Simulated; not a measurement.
# KVF3 (Pm-3m): a soft mode frozen in

Aim: this structure of KVF3 (Pm-3m) is to be tested for unstable modes, and one is followed downhill.

Calculated with an electronic-structure code; DFT PBEsol, scalar-relativistic, plane waves, PAW; PAW set soft_1.

## 1. The starting structure

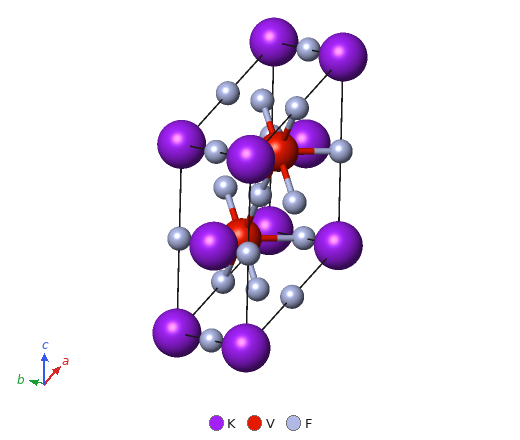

The starting structure, seen slightly off an axis (potassium purple, vanadium red, fluorine light blue). Some periodic images of atoms are drawn too.

## 2. Zone-centre response

The cell comes from relaxations at this level that are not shown. The zone centre is the only wavevector solved here; it holds the modes that light can see, as far as symmetry allows. The response to a homogeneous field gives the Born charges and the dielectric tensor.

The input, input.yaml:

```yaml
crystal:
  lattice:
    - [4.0904904254, 4.0904904254, 0.0]
    - [4.0904904254, 0.0, 4.0904904254]
    - [4.0904904254, 0.0, -4.0904904254]
  atoms:
    - { symbol: K, position: [0.0, 0.0, 0.0] }
    - { symbol: K, position: [0.0, 0.5, 0.5] }
    - { symbol: V, position: [0.5, 0.25, 0.75], spin: 2.34 }
    - { symbol: V, position: [0.5, 0.75, 0.25], spin: -2.34 }
    - { symbol: F, position: [0.5, 0.0, 0.0] }
    - { symbol: F, position: [0.5, 0.5, 0.5] }
    - { symbol: F, position: [0.5, 0.0, 0.5] }
    - { symbol: F, position: [0.5, 0.5, 0.0] }
    - { symbol: F, position: [0.0, 0.5, 0.0] }
    - { symbol: F, position: [0.0, 0.0, 0.5] }
kpoints:
  mp_grid: { grid: [8, 8, 8] }
hamiltonian:
  xc: pbesol
  pseudopotentials: { kind: paw, paw: { folder: soft_1 }, xc_functional: pbe }
scf:
  occupations: { method: gaussian, width: 0.02 }
output:
  eigenvalues: true
  populations: true
magnetization:
  spin_polarized: true
phonons:
  method: dfpt
  dielectric: true
  rigid_motions: translations
```

Started as:

```
$ dft run input.yaml --threads 4 --pin off --max-ram 10240MiB --backend cpu --events-out ev --progress --plain --runs-dir out
```

Numbers of over 12 decimals in the logs are rounded to 6 here.

The program printed:

```text
Engine: dft, aarch64-unknown-linux-gnu
Pseudopotentials: kind: paw
Pseudopotential: K, paw, valence charge 9, recommended cutoff 420 eV (normal), soft_1/K.paw
Pseudopotential: V, paw, valence charge 13, recommended cutoff 420 eV (normal), soft_1/V.paw
Pseudopotential: F, paw, valence charge 7, recommended cutoff 420 eV (normal), soft_1/F.paw
Functional definition: PBEsol
  exchange = pbesol_x
  correlation = pbesol_c
Crystal: 10 atoms, lattice volume = 136.885 Å³
Basis set: ecut = 420 eV, 2685 PW (Γ), exchange–correlation on 80×80×80 points (8 copies of the dense FFT grid, shifted against one another)
Bands: 56, of which v1, the nominal top of the filled ones, is band 43 counted from 1 (42 counted from 0)
Symmetry: 48 space group operations
Space group: Fm-3m (ITA 225), of the structure as read, at distance tolerance 5.2e-5 Å
Magnetic group: BNS 225.121 (UNI 1623), of the structure as read, at distance tolerance 5.2e-5 Å
k-points: 29 of 512
Non-local potential: K, projectors of the file, l = 0: 3, l = 1: 2, l = 2: 2
Non-local potential: V, projectors of the file, l = 0: 3, l = 1: 2, l = 2: 3, l = 3: 1
Non-local potential: F, projectors of the file, l = 0: 2, l = 1: 2, l = 2: 1
PAW form: soft (Blöchl's): semilocal exchange-correlation on the pseudo side does not see the compensation charge
PAW frozen core: K, regenerated for the run's functional, and the local potential with it (the file was generated under x = pbe(κ = 0.804, μ = 0.219515), c = pbe(β = 0.066725))
PAW frozen core: V, regenerated for the run's functional, and the local potential with it (the file was generated under x = pbe(κ = 0.804, μ = 0.219515), c = pbe(β = 0.066725))
PAW frozen core: F, regenerated for the run's functional, and the local potential with it (the file was generated under x = pbe(κ = 0.804, μ = 0.219515), c = pbe(β = 0.066725))
PAW one-centre angular grid: K, 110 points (default); XC on 64 Gauss nodes
PAW one-centre angular grid: V, 590 points (default); XC on 64 Gauss nodes
PAW one-centre angular grid: F, 110 points (default); XC on 64 Gauss nodes
Initial density: superposition of atomic densities (chi_scale 0.1, normalization cell, long waves kept (reshape's long-wave potential 0.00 eV rms))
Starting moments: Σ|m| = 4.68 μB on 2 of 10 sites
Starting magnetic order: antiferromagnet; a translation exchanges its spin sublattices: spin-degenerate at every k-point
Initial wavefunctions: pseudopotential atomic-orbital guess
Functional: x = pbesol(κ = 0.804, μ = 0.123457), c = pbesol(β = 0.046)
SCF 1 converged in 10 iterations: F = -13614.598773 eV  dr2 = 1.92e-8
  greatest PAW one-centre occupation: 0.999 electrons in one spin orbital (limit 2), on the V atom at site 3 (counted from 0), in its partial waves of l = 0
a single point of the input's cell can leave the moments in the input for a lower state (scf.lower_state_search): this run first made a single point of its cell. This run's own SCFs start from the density of the state that the single point found, with the moments in the input. The single point stayed on the moments in the input.
k-points: 260 of 512 (irreducible under 1 space group operation, time reversal used)
Initial density: read from a saved state, or passed on in memory by an earlier SCF of this step, an earlier step, the calling program or the single point that the run made first
Stability of the state it starts from, as read at its close in the collinear treatment: not read negative (Ritz values of 1 − χ₀K, real part plus size of imaginary part, from 0.90 to 0.99, by its mixing steps under the symmetry group of the SCF that read it); its run was given moments
Starting moments: Σ|m| = 4.68 μB on 2 of 10 sites; this step starts from the density that it was given
iter 1 solved again at ethr=1.43e-7 eV; its pass at ethr=3.10e-3 eV (dr2=1.23e-4 eV) is discarded
SCF iter   1: F=—  HF=-13614.598772 eV  |F-HF|=—  |Δ(HF+E_count)|=         —  Δρ=1.47e-6 (↑1.47e-6 ↓1.47e-6)  dr2=1.97e-8  dr2_m=9.70e-11  M=0.000 μB ∫|m|=5.835 μB  β_m=0.65  ethr=1.43e-7  ⟨swp⟩=3.0  Hψ=89673  notcnv=0
eigensolver tolerance schedule: the retry pair's looser diagonalisation over-reported the residual by 6233.52 of it (diagonalisation noise at 0.40 of the residual, at the tolerance the schedule requests for it); recorded, not acted on — ethr = c·dr2/N_el stays at c = 1.0e-1
preconditioner: auto → Resta (q_TF=auto, 2.525 Å⁻¹)  ε∞=4.0  [insulator: Δε(μ)=1.277 eV  Ē_g=14.937 eV  σ=0.020 eV  W_gap=1.00  n_scr=26 (ndim 8)  ℏωp=25.8 eV  f_vac=0.055  D(μ)=0.00/eV (n_scr^D=0)  ε∞_Penn≈4.0]
spin=Collinear: Resta preconditioning applied to the charge; magnetization (m = ρ↑ − ρ↓) channel mixes plain (no charge-response kernel on spin).
SCF iter   2: F=—  HF=-13614.598773 eV  |F-HF|=—  |Δ(HF+E_count)|=   7.27e-7  Δρ=8.84e-7 (↑8.84e-7 ↓8.84e-7)  dr2=6.91e-9  dr2_m=2.91e-11  M=0.000 μB ∫|m|=5.835 μB  β_m=0.65  ethr=2.29e-11  ⟨swp⟩=3.0  Hψ=26663  notcnv=0
SCF iter   3: F=—  HF=-13614.598773 eV  |F-HF|=—  |Δ(HF+E_count)|=   1.14e-8  Δρ=3.99e-7 (↑3.99e-7 ↓3.99e-7)  dr2=5.13e-10  dr2_m=1.60e-11  M=0.000 μB ∫|m|=5.835 μB  β_m=0.66  ethr=8.03e-12  ⟨swp⟩=2.0  Hψ=21616  notcnv=0
SCF iter   4: F=—  HF=-13614.598773 eV  |F-HF|=—  |Δ(HF+E_count)|=  3.60e-10  Δρ=1.09e-7 (↑1.09e-7 ↓1.09e-7)  dr2=5.78e-11  dr2_m=2.54e-13  M=0.000 μB ∫|m|=5.835 μB  β_m=0.70  ethr=1.00e-12  ⟨swp⟩=2.0  Hψ=21466  notcnv=0
SCF iter   5: F=-13614.598773 eV  HF=-13614.598773 eV  |F-HF|=7.28e-12  |Δ(HF+E_count)|=  6.55e-11  Δρ=4.34e-8 (↑4.34e-8 ↓4.34e-8)  dr2=5.77e-12  dr2_m=6.88e-13  M=0.000 μB ∫|m|=5.835 μB  ethr=1.00e-12  ⟨swp⟩=4.0  Hψ=53902  notcnv=0
SCF 2 converged in 5 iterations: F = -13614.598773 eV  dr2 = 5.77e-12
DFPT response loops at Γ: preconditioner auto → Resta (q_TF=auto, 2.525 Å⁻¹)  ε∞=6.9 (no band partly filled); β = 1.00, the filter's whole step (`scf.mixing.beta` (0.30) is not read by the response loops at its default; to damp them type it under 1.00, their step now; it binds the ground state too); Broyden in place of MSR1
the run's response loops start from zero, take more passes and end by a threshold: the memory limit or budget leaves too little room for the subspace of the ground state's own states beside the solves, or none could be made (phonons.method)
WARN: field response: ε∞, Z* and everything formed from them stand on the 8×8×8 k-mesh, whose period is 51.30 times the interband length at k = (0.0000, 0.0000, -0.5000) (spin ↑), direct gap 2.248 eV, 14 or more, which is no proof that they serve; for the points inside a basis there was no room: the run's memory limit does not hold the making of the basis
SCF converged after 5 iterations
Magnetization: 0.0000 μB (43.0000 up, 43.0000 down)
Absolute magnetization: 5.8265 μB (∫|ρ↑−ρ↓|, with the PAW one-centre terms)
Spin contamination: 2.8774 ħ² per cell (⟨S²⟩ above its minimum at these occupations)
Per-site moments (μB) at R_I (Å): [(-5.080178235263126e-17, 1.193121), (5.0801782352631274e-17, 1.193121), (2.131766, 0.843664), (-2.131766, 0.843664), (2.7730201343671794e-17, 0.843664), (-2.773020134367174e-17, 0.843664), (2.6689241035668692e-17, 0.843664), (-2.6689241035668705e-17, 0.843664), (3.79504904943713e-17, 0.843664), (-3.7950490494371275e-17, 0.843664)]
Free energy (F): -13614.598773 eV
Harris-Foulkes:  -13614.598773 eV  (|F-HF|=7.28e-12)
Internal energy: -13614.598773 eV  (E = F + TS)
E sigma→0 (E₀):  -13614.598773 eV
Fermi energy:    9.658562 eV
--- Per-component energies (eV) ---
  E_band       = -795.051929
  E_kinetic    = 2289.071942
  E_local      = -7477.696170  (includes V_loc(G=0)·N_el)
  E_nonlocal   = 732.273583
  E_hartree    = 2898.368310
  E_xc         = -949.307992
  E_vxc        = -1203.581414  (∫ρ·V_xc dr)
  E_paw        = -4919.817599  (= ΣΔE_a)
  E_vpaw       = -931.862432  (= ΣTr[D̂ρ^β])
  E_aug_tail   = 0.005892  (compensation charges beyond the density's cutoff)
  E_ewald      = -6188.266526
  E_core_change = 0.769785  (= ΣΔE_core)
  E_smearing   = -0.000000  (= −TS)
  E_closure    = 0.000000  (closes the sum)
  Σ components = -13614.598773   (vs F -13614.598773, Δ=0.00e0)
--- Band table (eV; the first three rows and the last of 520) ---
  k-point 0 ↑: bands = [... 39 lower, 3.0986, 8.7545, 8.7545, 8.7545, 10.2964, 10.6409, 10.6409, 11.7358, ... 9 higher]
  k-point 1 ↑: bands = [... 39 lower, 3.0757, 8.7829, 8.7846, 8.7846, 10.4910, 10.7074, 10.7074, 11.7032, ... 9 higher]
  k-point 2 ↑: bands = [... 39 lower, 3.0114, 8.8494, 8.8559, 8.8559, 10.8839, 10.8839, 11.0220, 11.6526, ... 9 higher]
  k-point 259 ↓: bands = [... 39 lower, 3.0817, 8.8056, 9.0198, 9.0198, 10.6863, 10.8163, 11.7032, 11.7032, ... 9 higher]
--- Phonons (Γ-DFPT): 5 representative perturbations + reference, on 260 of 512 k-points (Σ response iterations 40) ---
  k mesh reduced under 1 symmetry operation, with k and −k counted as one. Each operation leaves every solved perturbation unchanged. A smaller set is not considered because the run solves the response to a homogeneous field
  ASR residual: 1.113e-4 → 0.000e0 eV/Å²; symmetrization residual: 1.083e-5 eV/Å²
  ASR residual per site (eV/Å²): 5.93e-5 5.93e-5 1.11e-4 1.11e-4 1.28e-5 1.28e-5 1.28e-5 1.28e-5 1.28e-5 1.28e-5
  Γ frequencies (cm⁻¹): -13.37 -13.37 -13.37 0.00 0.00 0.00 108.38 108.38 108.38 111.54 111.54 111.54 168.27 168.27 168.27 186.94 186.94 186.94 221.28 221.28 221.28 313.55 313.55 313.55 452.84 452.84 474.26 474.26 474.26 529.68
  ε∞ (high-frequency dielectric tensor):
        2.921152     0.000000     0.000000
        0.000000     2.921152    -0.000000
       -0.000000    -0.000000     2.921152
  softest optical mode at Γ: -13.37 cm⁻¹; the repairs (sum rule, projections) moved no ω² at Γ by more than (2.29 cm⁻¹)²
  Born effective charges Z* (e; rows j = field, columns β = displacement):
    site 0:
         1.25332   -0.00000    0.00000
        -0.00000    1.25332    0.00000
         0.00000    0.00000    1.25332
    site 1:
         1.25332    0.00000    0.00000
        -0.00000    1.25332    0.00000
        -0.00000   -0.00000    1.25332
    site 2:
         2.15293   -0.00000    0.00000
         0.00000    2.15293   -0.00000
         0.00000    0.00000    2.15293
    site 3:
         2.15293   -0.00000   -0.00000
         0.00000    2.15293   -0.00000
        -0.00000    0.00000    2.15293
    site 4:
        -0.67396    0.00000   -0.00000
        -0.00000   -0.67396   -0.00000
         0.00000   -0.00000   -2.05834
    site 5:
        -0.67396    0.00000   -0.00000
        -0.00000   -0.67396   -0.00000
         0.00000   -0.00000   -2.05834
    site 6:
        -2.05834    0.00000   -0.00000
        -0.00000   -0.67396   -0.00000
        -0.00000   -0.00000   -0.67396
    site 7:
        -2.05834    0.00000   -0.00000
         0.00000   -0.67396   -0.00000
        -0.00000   -0.00000   -0.67396
    site 8:
        -0.67396    0.00000   -0.00000
         0.00000   -2.05834   -0.00000
        -0.00000    0.00000   -0.67396
    site 9:
        -0.67396    0.00000   -0.00000
        -0.00000   -2.05834   -0.00000
        -0.00000   -0.00000   -0.67396
  Z* charge neutrality: 6.208e-6 e pre-enforcement
  k-mesh period / interband length: 46.3 Å / 0.90 Å = 51.30 at k = (0.0000, 0.0000, -0.5000) (spin ↑), direct gap 2.248 eV — 14 or more, which is no proof of convergence
  optical modes at Γ without the LO–TO term, one row a degenerate level:
      ω (cm⁻¹)  modes    IR ((D/Å)²/amu)
        -13.37      3             0.0000
        108.38      3             8.3782
        111.54      3             0.0000
        168.27      3             0.0000
        186.94      3             0.0000
        221.28      3             3.7953
        313.55      3             0.0000
[...]
optical modes at Γ + LO–TO along q̂ = [1.0000, 0.0000, 0.0000]:
      ω (cm⁻¹)  modes    IR ((D/Å)²/amu)
[...]
optical modes at Γ + LO–TO along q̂ = [0.0000, 1.0000, 0.0000]:
      ω (cm⁻¹)  modes    IR ((D/Å)²/amu)
[...]
optical modes at Γ + LO–TO along q̂ = [0.0000, 0.0000, 1.0000]:
      ω (cm⁻¹)  modes    IR ((D/Å)²/amu)
[...]
108.38      2             5.5855
        111.54      3             0.0000
        144.72      1             1.0049
        168.27      3             0.0000
        186.94      3             0.0000
        221.28      2             2.5302
        234.61      1             0.9688
        313.55      3             0.0000
        452.84      2             0.0000
        474.26      2            28.9810
        529.68      1             0.0000
        555.51      1            16.5746
--- Löwdin populations: 10 sites ---
  site symbol       q [e]    m [muB]
     0      K      8.1659     0.0000
     1      K      8.1659     0.0000
     2      V     11.8951     2.8399
     3      V     11.8951    -2.8399
     4      F      7.5952     0.0000
     5      F      7.5952     0.0000
     6      F      7.5952     0.0000
     7      F      7.5952     0.0000
     8      F      7.5952     0.0000
     9      F      7.5952     0.0000
  spilling = 0.003569 (of n_electrons = 86.000000)
```

The job ended after 28 min (4 threads of Arm Neoverse V1, shared host; peak memory 8.7 GiB).

In the SCF lines HF is the Harris–Foulkes energy and dr2 the Hartree energy of the density residual, in eV; the loop may stop once dr2 is under the threshold and the program's other checks hold. Hψ counts applications of the Hamiltonian.

Numbers from this step:

* absolute magnetization: 5.826 μB
* gap on the k-mesh: 1.277 eV
* volume per atom: 13.69 Å³
* gap by spin: 1.277, 1.277 eV
* sum-rule residual before enforcement: 1.11e-4 eV/Å²
* miss of the charge sum rule: 6.21e-6 e
* highest optical mode at the zone centre (no LO-TO term): 529.7 cm⁻¹
* lowest optical zone-centre mode: -13.37 cm⁻¹
* mean high-frequency dielectric constant: 2.921
* largest Born charge (third of the trace): 2.153 e
* top of the zone-centre spectrum with the field: 555.5 cm⁻¹

Without the LO-TO term. Patterns of degenerate modes are one choice out of their space. The modes at Γ (shares of kinetic energy by element, %) (negative means imaginary):

| mode | frequency (cm⁻¹) | K % | V % | F % |
| --- | --- | --- | --- | --- |
| 1 | -13.4 | 0 | 0 | 100 |
| 2 | -13.4 | 0 | 0 | 100 |
| 3 | -13.4 | 0 | 0 | 100 |
| 4 | 0.0 | 27 | 35 | 39 |
| 5 | 0.0 | 27 | 35 | 39 |
| 6 | 0.0 | 27 | 35 | 39 |
| 7 | 108.4 | 73 | 11 | 16 |
| 8 | 108.4 | 73 | 11 | 16 |
| 9 | 108.4 | 73 | 11 | 16 |
| 10 | 111.5 | 99 | 0 | 1 |
| 11 | 111.5 | 99 | 0 | 1 |
| 12 | 111.5 | 99 | 0 | 1 |
| 13 | 168.3 | 0 | 0 | 100 |
| 14 | 168.3 | 0 | 0 | 100 |
| 15 | 168.3 | 0 | 0 | 100 |
| 16 | 186.9 | 1 | 0 | 99 |
| 17 | 186.9 | 1 | 0 | 99 |
| 18 | 186.9 | 1 | 0 | 99 |
| 19 | 221.3 | 0 | 27 | 73 |
| 20 | 221.3 | 0 | 27 | 73 |
| 21 | 221.3 | 0 | 27 | 73 |
| 22 | 313.6 | 0 | 100 | 0 |
| 23 | 313.6 | 0 | 100 | 0 |
| 24 | 313.6 | 0 | 100 | 0 |
| 25 | 452.8 | 0 | 0 | 100 |
| 26 | 452.8 | 0 | 0 | 100 |
| 27 | 474.3 | 0 | 28 | 72 |
| 28 | 474.3 | 0 | 28 | 72 |
| 29 | 474.3 | 0 | 28 | 72 |
| 30 | 529.7 | 0 | 0 | 100 |

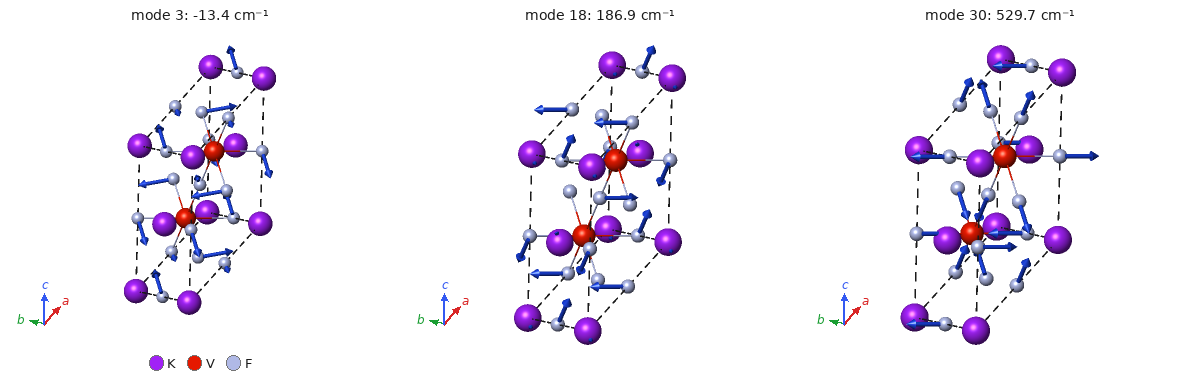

Displacement patterns of modes 3, 18 and 30 at Γ; arrows are exaggerated. Some periodic images of atoms are drawn too.

Before it was imposed, the acoustic sum rule was missed by 1.1e-4 eV/Å² and the charge sum rule by 6.2e-6 e. Small misses are needed for a sound result but don't prove that mesh and cutoff are converged. The lowest optical mode is imaginary, 13.4i cm⁻¹, so the energy falls along it.

(Part 1 of 2 ends here.)

[Logs are printed without paths, hosts, clocks, repeated set-up lines and the standing remarks that a program may print on its own settings, such as how far it seeks lower states.]

[Hosts, paths, dates, database ids (printed as entryN), source tags and the programs' standing remarks are cut or masked in the printed files.]
